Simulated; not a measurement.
# The 1T-VO2 monolayer between two gates

How does the 1T-VO2 monolayer take up charge from its gate?

Main program and level: unnamed code; plane-wave DFT, PBE-D3(BJ), built-in PAW.

## Step 1: The starting structure

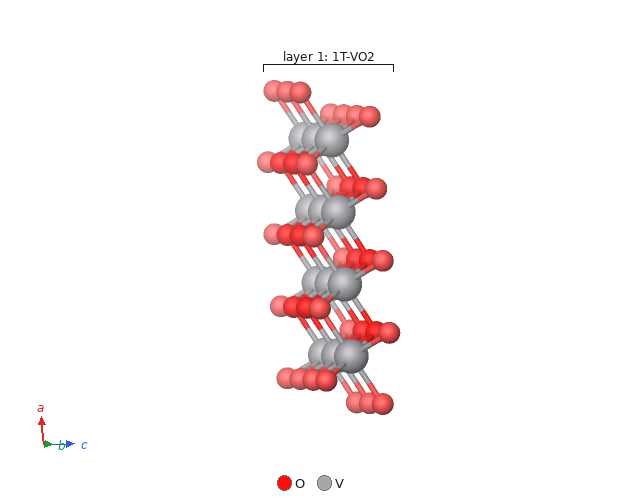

The cell as given, from the side, with the c axis across the page (oxygen red, vanadium grey). 3×2×1 cells are drawn. Some periodic images of atoms are drawn too.

The cell holds 3 atoms: 2 O and 1 V. Cell: a = 2.965 Å, b = 2.965 Å, c = 35.582 Å, α = 90.0°, β = 90.0°, γ = 120.0°. Vacuum lies along c.

## Step 2: Relaxation

The starting cell is a guess, so the in-plane lattice and the atoms are relaxed first, with the slab cut off from its images along the normal.

Input file input.yaml:

```yaml
crystal:
  lattice:
    - [2.964731, 0.0, 0.0]
    - [-1.4823655, 2.5675323614, 0.0]
    - [0.0, 0.0, 35.5815541778]
  atoms:
    - { symbol: O, position: [0.6666666667, 0.3333333333, 0.4679390877] }
    - { symbol: V, position: [0.0, 0.0, 0.5], spin: 1.0 }
    - { symbol: O, position: [0.3333333333, 0.6666666667, 0.5320609123] }
  periodic: [true, true, false]
magnetization:
  spin_polarized: true
kpoints:
  mp_grid: { grid: [12, 12, 1] }
hamiltonian:
  xc: pbe
  dispersion: d3bj
scf:
  occupations: { method: fermi_dirac, width: 0.05 }
  convergence: { dr2_threshold: 1.0e-09 }
relax:
  f_tol: 0.004
  max_steps: 90
  cell: {}
output:
  write_potential: true
  write_density: true
  volumetric_format: npy
```

Launch:

```bash
$ dft run input.yaml --threads 4 --pin off --max-ram 6144MiB --backend cpu --events-out ev --progress --plain --runs-dir out
```

Numbers of over 12 decimals in the logs are rounded to 6 here.

The program printed:

```text
Warning: relax.cell: scf.convergence.dr2_threshold = 1e-9 eV is looser than the 1.98890755787e-10 eV advised for a relaxation that steers and ends on the stress (1e-10 eV for each atom of the cell: 3, times the square of relax.cell.stress_2d_tol = 0.05 N/m over 12.3 Å (the atoms' height at the walk's start and 5 Å past either face), 4.071e-2 GPa, over a crystal's default 0.05). What an SCF threshold leaves in a stress goes as its square root, and in the free energy as the threshold itself, and one threshold admits the most on a small cell: [figures from the program's tests cut] Set scf.convergence.dr2_threshold to 1.98890755787e-10 eV or tighter. [rest of the remark cut]
Engine: dft, aarch64-unknown-linux-gnu
Pseudopotentials: kind: paw
Pseudopotential: O, paw, valence charge 6, recommended cutoff 420 eV (normal), O.paw
Pseudopotential: V, paw, valence charge 13, recommended cutoff 420 eV (normal), V.paw
Functional definition: PBE
  parameter kappa = 0.804
  parameter beta = 0.066725
  exchange = pbe_x(kappa = kappa, mu = beta*pi^2/3)
  correlation = pbe_c(beta = beta)
Crystal: 3 atoms, lattice volume = 270.848 Å³
Basis set: ecut = 420 eV, 5183 PW (Γ), exchange–correlation on 40×40×480 points (8 copies of the dense FFT grid, shifted against one another)
Bands: 17, of which v1, the nominal top of the filled ones, is band 13 counted from 1 (12 counted from 0)
Symmetry: 12 space group operations
Space group: P-3m1 (ITA 164), of the structure as read, at distance tolerance 6.5e-5 Å
Magnetic group: BNS 164.85 (UNI 1315), of the structure as read, at distance tolerance 6.5e-5 Å
k-points: 19 of 144
Non-local potential: O, projectors of the file, l = 0: 2, l = 1: 2, l = 2: 1
Non-local potential: V, projectors of the file, l = 0: 3, l = 1: 2, l = 2: 3, l = 3: 1
PAW form: soft (Blöchl's): semilocal exchange-correlation on the pseudo side does not see the compensation charge
PAW one-centre angular grid: O, 110 points (default); XC on 64 Gauss nodes
PAW one-centre angular grid: V, 590 points (default); XC on 64 Gauss nodes
Initial density: superposition of atomic densities (neutral atoms: chi_scale 0, normalization atom)
Starting moments: Σ|m| = 1 μB on 1 of 3 sites
Initial wavefunctions: pseudopotential atomic-orbital guess
Functional: x = pbe(κ = 0.804, μ = 0.219515), c = pbe(β = 0.066725)
SCF iter   1: F=—  HF=-4052.220011 eV  |F-HF|=—  |Δ(HF+E_count)|=         —  Δρ=3.61e-2 (↑3.61e-2 ↓3.40e-2)  dr2=1.53e1  dr2_m=3.01e-2  M=0.958 μB ∫|m|=0.970 μB  β_m=0.30  ethr=3.10e-3  ⟨swp⟩=12.2  Hψ=5275  notcnv=0
Mixer restart at iter 1: flushing history
preconditioner: auto → LDOS  [metal: Δε(μ)=0.073 eV  Ē_g=10.524 eV  σ=0.050 eV  W_gap=0.34  n_scr=20 (ndim 8)  ℏωp=9.3 eV  f_vac=0.835  D(μ)=1.51/eV (n_scr^D=10)]
spin=Collinear: LDOS preconditioning applied to the charge; magnetization (m = ρ↑ − ρ↓) channel mixes plain (no charge-response kernel on spin).
SCF iter   2: F=—  HF=-4049.708286 eV  |F-HF|=—  |Δ(HF+E_count)|=    2.51e0  Δρ=1.90e-2 (↑1.82e-2 ↓1.90e-2)  dr2=4.64e0  dr2_m=1.52e-2  M=0.987 μB ∫|m|=1.012 μB  β_m=0.47  ethr=3.10e-3  ⟨swp⟩=3.9  Hψ=1977  notcnv=0
SCF iter   3: F=—  HF=-4048.673100 eV  |F-HF|=—  |Δ(HF+E_count)|=    1.04e0  Δρ=4.52e-3 (↑4.52e-3 ↓3.97e-3)  dr2=4.26e-2  dr2_m=1.12e-2  M=0.999 μB ∫|m|=1.078 μB  β_m=0.58  ethr=3.10e-3  ⟨swp⟩=3.8  Hψ=1780  notcnv=0
SCF iter   4: F=—  HF=-4048.703277 eV  |F-HF|=—  |Δ(HF+E_count)|=         —  Δρ=2.26e-3 (↑9.84e-4 ↓2.26e-3)  dr2=1.66e-2  dr2_m=3.28e-3  M=1.000 μB ∫|m|=1.120 μB  β_m=0.58  ethr=1.70e-4  ⟨swp⟩=3.5  Hψ=1983  notcnv=0
SCF iter   5: F=—  HF=-4048.703137 eV  |F-HF|=—  |Δ(HF+E_count)|=   1.40e-4  Δρ=8.56e-4 (↑5.29e-4 ↓8.56e-4)  dr2=6.93e-4  dr2_m=1.02e-3  M=1.000 μB ∫|m|=1.138 μB  β_m=0.79  ethr=6.64e-5  ⟨swp⟩=2.6  Hψ=1007  notcnv=0
SCF iter   6: F=—  HF=-4048.703953 eV  |F-HF|=—  |Δ(HF+E_count)|=   8.16e-4  Δρ=3.07e-4 (↑3.07e-4 ↓1.82e-4)  dr2=4.29e-4  dr2_m=5.21e-5  M=1.000 μB ∫|m|=1.158 μB  β_m=0.78  ethr=2.77e-6  ⟨swp⟩=3.2  Hψ=1438  notcnv=0
SCF iter   7: F=—  HF=-4048.703872 eV  |F-HF|=—  |Δ(HF+E_count)|=   8.11e-5  Δρ=5.47e-5 (↑5.47e-5 ↓3.32e-5)  dr2=1.04e-5  dr2_m=3.25e-6  M=1.000 μB ∫|m|=1.161 μB  β_m=0.79  ethr=1.72e-6  ⟨swp⟩=3.1  Hψ=1276  notcnv=0
SCF iter   8: F=—  HF=-4048.703854 eV  |F-HF|=—  |Δ(HF+E_count)|=   1.86e-5  Δρ=1.95e-5 (↑1.93e-5 ↓1.95e-5)  dr2=5.89e-7  dr2_m=7.03e-7  M=1.000 μB ∫|m|=1.162 μB  β_m=0.81  ethr=4.17e-8  ⟨swp⟩=3.8  Hψ=1405  notcnv=0
SCF iter   9: F=—  HF=-4048.703855 eV  |F-HF|=—  |Δ(HF+E_count)|=   9.68e-7  Δρ=5.69e-6 (↑5.69e-6 ↓5.19e-6)  dr2=1.89e-7  dr2_m=1.73e-8  M=1.000 μB ∫|m|=1.163 μB  β_m=0.77  ethr=2.36e-9  ⟨swp⟩=3.0  Hψ=1413  notcnv=0
SCF iter  10: F=—  HF=-4048.703855 eV  |F-HF|=—  |Δ(HF+E_count)|=   1.20e-7  Δρ=1.59e-6 (↑1.59e-6 ↓7.91e-7)  dr2=2.77e-9  dr2_m=2.24e-9  M=1.000 μB ∫|m|=1.163 μB  β_m=0.89  ethr=7.55e-10  ⟨swp⟩=3.7  Hψ=1498  notcnv=0
SCF iter  11: F=—  HF=-4048.703855 eV  |F-HF|=—  |Δ(HF+E_count)|=   5.79e-8  Δρ=3.45e-7 (↑3.45e-7 ↓2.82e-7)  dr2=1.67e-10  dr2_m=1.68e-10  M=1.000 μB ∫|m|=1.163 μB  β_m=0.93  ethr=1.11e-11  ⟨swp⟩=3.6  Hψ=1514  notcnv=0
SCF iter  12: F=-4048.703855 eV  HF=-4048.703855 eV  |F-HF|=1.24e-10  |Δ(HF+E_count)|=  9.16e-10  Δρ=9.88e-8 (↑9.88e-8 ↓5.01e-8)  dr2=3.42e-11  dr2_m=5.11e-12  M=1.000 μB ∫|m|=1.163 μB  ethr=1.00e-12  ⟨swp⟩=7.6  Hψ=4539  notcnv=0
SCF 1 converged in 12 iterations: F = -4048.703855 eV  dr2 = 3.42e-11
  greatest PAW one-centre occupation: 1.000 electrons in one spin orbital (limit 2), on the V atom at site 1 (counted from 0), in its partial waves of l = 0
relax step   1: F+E_penalty+E_count = -4048.70385488 eV  Δ(F+E_penalty+E_count) = +0.000e0 eV  max|allowed force component| = 2.811e0 eV/Å  Δτ_max = 0.0000 Å  P = -12.252 N/m  Ω = 270.848 Å³  fix = [c, alpha, beta]  reactions: c -0.000 N/m  (12 SCF iters, accepted)
Crystal: 3 atoms, lattice volume = 266.138 Å³
Basis set: ecut = 420 eV, 5135 PW (Γ), exchange–correlation on 40×40×480 points (8 copies of the dense FFT grid, shifted against one another)
Initial density: handed on by an earlier stage of this run
Starting moments: Σ|m| = 1 μB on 1 of 3 sites; this step starts from the density that it was given
Initial wavefunctions: those handed on with the density
iter 1 solved again at ethr=1.14e-3 eV; its pass at ethr=3.10e-3 eV (dr2=2.85e-1 eV) is discarded
SCF iter   1: F=—  HF=-4049.350986 eV  |F-HF|=—  |Δ(HF+E_count)|=         —  Δρ=6.62e-3 (↑6.62e-3 ↓5.58e-3)  dr2=2.89e-1  dr2_m=3.34e-3  M=1.000 μB ∫|m|=1.115 μB  β_m=0.30  ethr=1.14e-3  ⟨swp⟩=2.0  Hψ=4895  notcnv=0
[...]
SCF iter   9: F=—  HF=-4049.336669 eV  |F-HF|=—  |Δ(HF+E_count)|=   8.14e-8  Δρ=7.60e-7 (↑7.60e-7 ↓1.74e-7)  dr2=9.10e-10  dr2_m=4.16e-10  M=1.000 μB ∫|m|=1.092 μB  β_m=0.98  ethr=4.16e-10  ⟨swp⟩=3.4  Hψ=1434  notcnv=0
SCF iter  10: F=-4049.336669 eV  HF=-4049.336669 eV  |F-HF|=4.27e-10  |Δ(HF+E_count)|=   1.27e-8  Δρ=1.15e-7 (↑1.15e-7 ↓6.58e-8)  dr2=4.22e-11  dr2_m=5.68e-12  M=1.000 μB ∫|m|=1.092 μB  ethr=3.64e-12  ⟨swp⟩=8.3  Hψ=5005  notcnv=0
SCF 3 converged in 10 iterations: F = -4049.336669 eV  dr2 = 4.22e-11
relax step   3: F+E_penalty+E_count = -4049.33666884 eV  Δ(F+E_penalty+E_count) = -7.333e-2 eV  max|allowed force component| = 3.396e-1 eV/Å  Δτ_max = 0.0291 Å  P = +0.958 N/m  Ω = 254.886 Å³  energy of the carried Pulay correction = +9.553e-3 eV  fix = [c, alpha, beta]  reactions: c +0.000 N/m  (10 SCF iters, accepted)
[...]
relax step   4: F+E_penalty+E_count = -4049.34248218 eV  Δ(F+E_penalty+E_count) = -5.813e-3 eV  max|allowed force component| = 1.690e-2 eV/Å  Δτ_max = 0.0163 Å  P = -0.235 N/m  Ω = 255.106 Å³  energy of the carried Pulay correction = +9.417e-3 eV  fix = [c, alpha, beta]  reactions: c -0.000 N/m  (9 SCF iters, accepted)
[...]
relax step   5: F+E_penalty+E_count = -4049.34317770 eV  Δ(F+E_penalty+E_count) = -6.955e-4 eV  max|allowed force component| = 1.060e-3 eV/Å  Δτ_max = 0.0031 Å  P = -0.045 N/m  Ω = 254.358 Å³  energy of the carried Pulay correction = +9.879e-3 eV  fix = [c, alpha, beta]  reactions: c -0.000 N/m  (7 SCF iters, accepted)
[...]
relax step   6: F+E_penalty+E_count = -4049.33644783 eV  Δ(F+E_penalty+E_count) = +6.730e-3 eV  max|allowed force component| = 1.212e-3 eV/Å  Δτ_max = 0.0000 Å  P = -0.248 N/m  Ω = 254.358 Å³  fix = [c, alpha, beta]  reactions: c -0.000 N/m  stress off target by 2.48e-1 N/m on what of the cell is left free  SCF on the basis re-selected at this cell (its energy is not comparable with the rows above)  (6 SCF iters)
[...]
relax step   7: F+E_penalty+E_count = -4049.33705058 eV  Δ(F+E_penalty+E_count) = -6.028e-4 eV  max|allowed force component| = 7.086e-4 eV/Å  Δτ_max = 0.0021 Å  P = +0.003 N/m  Ω = 253.634 Å³  energy of the carried Pulay correction = +4.508e-4 eV  fix = [c, alpha, beta]  reactions: c +0.000 N/m  (7 SCF iters, accepted)
iter 1 solved again at ethr=5.52e-8 eV; its pass at ethr=3.10e-3 eV (dr2=1.38e-5 eV) is discarded
SCF iter   1: F=—  HF=-4049.336591 eV  |F-HF|=—  |Δ(HF+E_count)|=         —  Δρ=4.57e-6 (↑4.56e-6 ↓4.57e-6)  dr2=3.41e-8  dr2_m=1.06e-10  M=1.000 μB ∫|m|=1.087 μB  β_m=0.65  ethr=5.52e-8  ⟨swp⟩=6.8  Hψ=8393  notcnv=0
preconditioner: auto → LDOS  [metal: Δε(μ)=0.016 eV  Ē_g=9.823 eV  σ=0.050 eV  W_gap=0.08  n_scr=18 (ndim 8)  ℏωp=9.6 eV  f_vac=0.855  D(μ)=1.65/eV (n_scr^D=12)]
spin=Collinear: LDOS preconditioning applied to the charge; magnetization (m = ρ↑ − ρ↓) channel mixes plain (no charge-response kernel on spin).
SCF iter   2: F=—  HF=-4049.336629 eV  |F-HF|=—  |Δ(HF+E_count)|=   3.84e-5  Δρ=1.62e-6 (↑1.62e-6 ↓1.62e-6)  dr2=8.52e-9  dr2_m=2.80e-11  M=1.000 μB ∫|m|=1.087 μB  β_m=0.55  ethr=1.36e-10  ⟨swp⟩=3.9  Hψ=1619  notcnv=0
SCF iter   3: F=—  HF=-4049.336629 eV  |F-HF|=—  |Δ(HF+E_count)|=   1.15e-9  Δρ=5.44e-7 (↑5.32e-7 ↓5.44e-7)  dr2=9.01e-10  dr2_m=6.54e-12  M=1.000 μB ∫|m|=1.087 μB  β_m=0.64  ethr=3.41e-11  ⟨swp⟩=2.8  Hψ=1101  notcnv=0
SCF iter   4: F=-4049.336629 eV  HF=-4049.336629 eV  |F-HF|=6.14e-9  |Δ(HF+E_count)|=   2.03e-8  Δρ=1.05e-7 (↑9.72e-8 ↓1.05e-7)  dr2=4.90e-11  dr2_m=2.68e-12  M=1.000 μB ∫|m|=1.087 μB  ethr=3.60e-12  ⟨swp⟩=11.9  Hψ=5405  notcnv=0
SCF 8 converged in 4 iterations: F = -4049.336629 eV  dr2 = 4.90e-11
relax step   8: F+E_penalty+E_count = -4049.33662921 eV  Δ(F+E_penalty+E_count) = +4.214e-4 eV  max|allowed force component| = 6.897e-4 eV/Å  Δτ_max = 0.0000 Å  P = -0.006 N/m  Ω = 253.634 Å³  fix = [c, alpha, beta]  reactions: c -0.000 N/m  stress off target by 5.54e-3 N/m on what of the cell is left free  SCF on the basis re-selected at this cell (its energy is not comparable with the rows above)  (4 SCF iters)
basis re-selected at this cell: Δ(F+E_penalty+E_count) = +4.214e-4 eV, ΔP = -0.008 N/m vs the last step (what re-selecting the basis moved, of the pressure what is left beyond the Pulay correction that the steps carried, after the strain that the cell walked since its last selection, with what the two solves' SCF thresholds leave and, on support functions, any second-order correction that the steps lacked; it is no m [...]
WARN: The output density's exchange-correlation potential varies sharply where the density is thin. Do not read a vacuum level from v_tot or v_xc, or from such a field of the output density. On a cell that repeats whose density bears no net charge and no dipole along the vacuum's axis use v_es (v_loc + v_h of the components); under efield.dipole_correction with no amplitude use v_es + v_field, which holds any externa [...]
SCF converged after 4 iterations
Magnetization: 1.0000 μB (13.0000 up, 12.0000 down)
Absolute magnetization: 1.0885 μB (∫|ρ↑−ρ↓|, with the PAW one-centre terms)
Spin contamination: 0.0116 ħ² per cell (⟨S²⟩ above its minimum at these occupations)
Per-site moments (μB) at R_I (Å): [(-0.010125, 0.798712), (0.780069, 0.798712), (-0.010125, 0.798712)]
Free energy (F): -4049.336629 eV
Harris-Foulkes:  -4049.336629 eV  (|F-HF|=6.14e-9)
Internal energy: -4049.322956 eV  (E = F + TS)
E sigma→0 (E₀):  -4049.329793 eV
Entropy (-TS):   -0.013673 eV (-4.558 meV/atom)
Fermi energy:    -6.524633 eV
--- Per-component energies (eV) ---
  E_band       = -660.623794
  E_kinetic    = 684.748485
  E_local      = -64714.969922  (includes V_loc(G=0)·N_el)
  E_nonlocal   = 46.153125
  E_hartree    = 31970.315390
  E_xc         = -277.764551
  E_vxc        = -353.310642  (∫ρ·V_xc dr)
  E_paw        = -1425.637579  (= ΣΔE_a)
  E_vpaw       = -263.880975  (= ΣTr[D̂ρ^β])
  E_aug_tail   = 0.005185  (compensation charges beyond the density's cutoff)
  E_ewald      = 29668.229624
  E_disp       = -0.402712  (pairwise vdW)
  E_smearing   = -0.013673  (= −TS)
  E_closure    = 0.000000  (closes the sum)
  Σ components = -4049.336629   (vs F -4049.336629, Δ=0.00e0)
--- Forces (eV/Å), atoms counted from 1 ---
  atom   1  O      0.00000000    -0.00000000     0.00068969
  atom   2  V      0.00000000    -0.00000000     0.00000000
  atom   3  O      0.00000000     0.00000000    -0.00068969
  max |Σ_I F_I| component: 2.17e-19 eV/Å
--- 2D stress c σ (N/m, compression-positive) ---
       -0.005542       0.000000      -0.000000
        0.000000      -0.005542      -0.000000
       -0.000000      -0.000000      -0.000000
  P = ½ c Tr σ = -0.0055 N/m
--- Band table (eV; the first three rows and the last of 38) ---
  k-point 0 ↑: bands = [... 9 lower, -9.3822, -8.7719, -8.7719, -7.2193, -7.2193, -5.4368, -2.7159, -2.7159]
  k-point 1 ↑: bands = [... 9 lower, -9.3088, -9.1576, -9.0225, -7.0490, -6.9759, -5.4438, -2.9300, -2.7535]
  k-point 2 ↑: bands = [... 9 lower, -10.2348, -9.4735, -8.8877, -6.8443, -6.5564, -5.4813, -3.3459, -2.8315]
  k-point 18 ↓: bands = [... 9 lower, -10.3427, -10.3427, -10.0048, -5.5346, -4.9347, -4.9347, -2.6378, -2.6378]
  the weakly bound empty levels are not read free of the cell's end (no_gap_told)
--- Relaxed structure (6 steps of the walk, 6 accepted, 2 SCFs on fresh bases) ---
  F+E_penalty+E_count = -4049.33662921 eV   max|allowed force component| = 6.897e-4 eV/Å   (the final SCF, on the basis selected at the relaxed cell)
  cell:  # Å, volume = 253.6344 Å³
    - [2.868972, 0, 0]
    - [-1.434486, 2.484602, 0]
    - [0, 0, 35.5815541778]
  atoms:
    - { symbol: O, position: [0.666667, 0.333333, 0.471819] }
    - { symbol: V, position: [0, 0, 0.5] }
    - { symbol: O, position: [0.333333, 0.666667, 0.528181] }
```

It took 24 s on 4 threads of Arm Neoverse V1, shared host; peak memory 0.64 GiB.

Relaxation path:

```csv
step,energy less that of the first step (eV),largest force component (eV/Å),volume (Å³)
1,0.0000,2.8112,270.85
2,-0.5595,0.7537,266.14
3,-0.6328,0.3396,254.89
4,-0.6386,0.0169,255.11
5,-0.6393,0.0011,254.36
6*,-0.6326,0.0012,254.36
7,-0.6332,0.0007,253.63
8*,-0.6328,0.0007,253.63
```

Relaxation steps marked * repeat the geometry before them on a plane-wave basis chosen anew for their cell, so energy and pressure can jump there.

The run keeps the 12 symmetry operations that it works with, so distortions that break them were not tested.

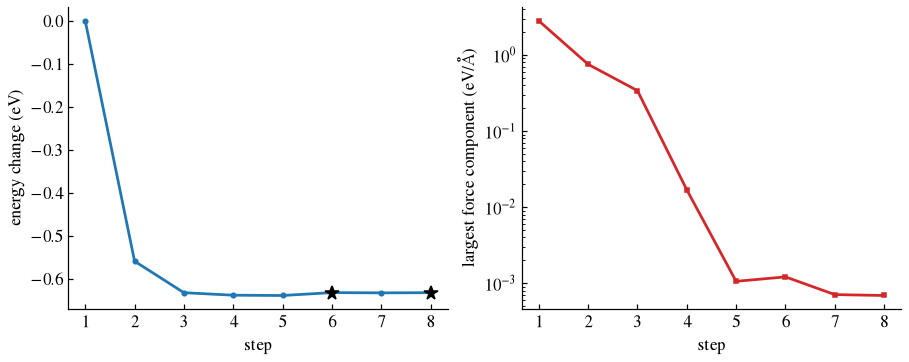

Energy and largest force along the relaxation. Stars mark steps on a basis chosen anew.

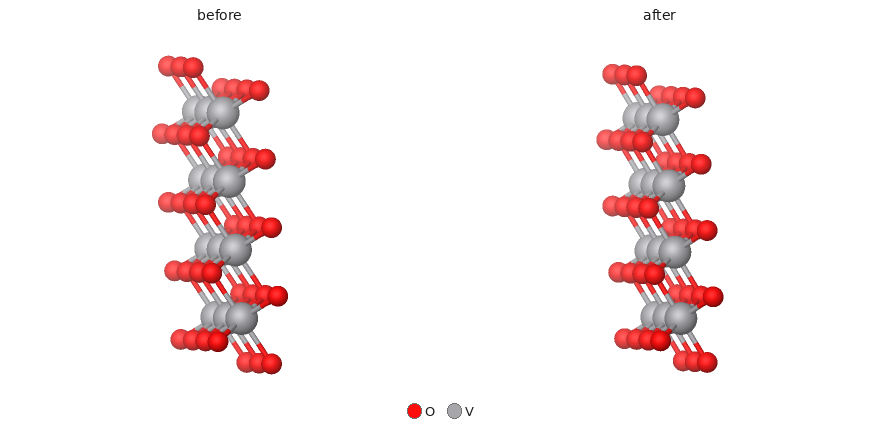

The structure before and after the relaxation, drawn at the same scale.

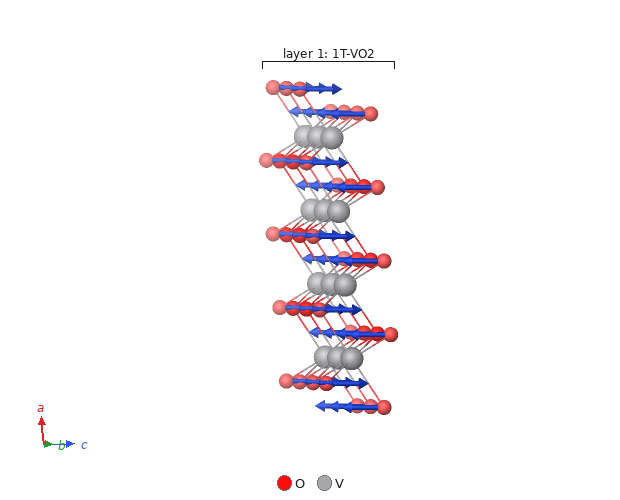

Displacements in the relaxation, exaggerated, measured against the changing cell; the longest in the cell stands for 0.14 Å. 3×2×1 cells are drawn. Some periodic images of atoms are drawn too.

```
cell as run  before  after  change
      a (Å)   2.965  2.869  -3.2 %
      b (Å)   2.965  2.869  -3.2 %
```

The atoms that moved most (Å, along periodic axes as changes of fractional coordinates times the final cell, across vacuum about the mean position):

```
atom     dx     dy      dz  length
  O3  0.000  0.000  -0.138   0.138
  O1  0.000  0.000   0.138   0.138
```

The relaxed structure:

```cif
data_structure
_symmetry_space_group_name_H-M 'P 1'
_symmetry_Int_Tables_number 1
_cell_length_a 2.8690
_cell_length_b 2.8690
_cell_length_c 35.5816
_cell_angle_alpha 90.000
_cell_angle_beta 90.000
_cell_angle_gamma 120.000
_cell_volume 253.63
loop_
_atom_site_label
_atom_site_type_symbol
_atom_site_fract_x
_atom_site_fract_y
_atom_site_fract_z
_atom_site_occupancy
O1 O 0.66667 0.33333 0.47182 1
V2 V 0.00000 0.00000 0.50000 1
O3 O 0.33333 0.66667 0.52818 1
```

This step gave:

| Item | Value |
| --- | --- |
| energy at zero smearing | -4049.3298 eV |
| total moment | 1.0000 μB |
| site moments | -0.01013, 0.7801, -0.01013 μB |

Site moment by atom:

| atom | site moment (μB) |
| --- | --- |
| O1 | -0.010 |
| V2 | 0.780 |
| O3 | -0.010 |

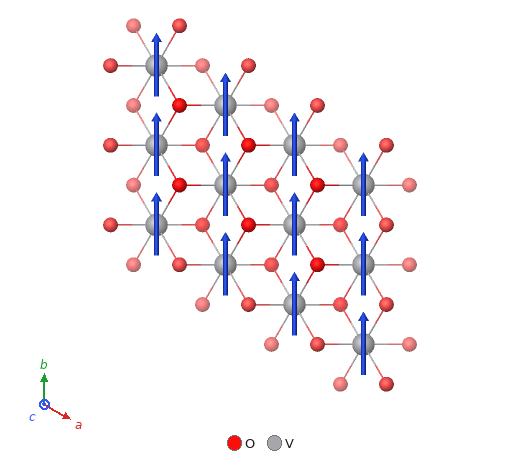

Site moment as arrows, the longest 0.780 μB. Up and down stand for the sign. Arrows give size and sign along the axis of quantisation, drawn up and down the page. 3×2×1 cells are drawn. Some periodic images of atoms are drawn too.

The lattice constant a goes from 2.965 to 2.869 Å.

(Continued in part 2 of 3.)

[Logs are printed without paths, hosts, clocks, repeated set-up lines and the standing remarks that a program may print on its own settings, such as how far it seeks lower states.]

[Hosts, paths, dates, database ids (printed as entryN), source tags and the programs' standing remarks are cut or masked in the printed files.]

[Maps of the electrostatic potential energy from the program leave out the sawtooth potential of an applied field or a dipole correction, so their vacuum need not be flat; planar profiles and work functions include it.]
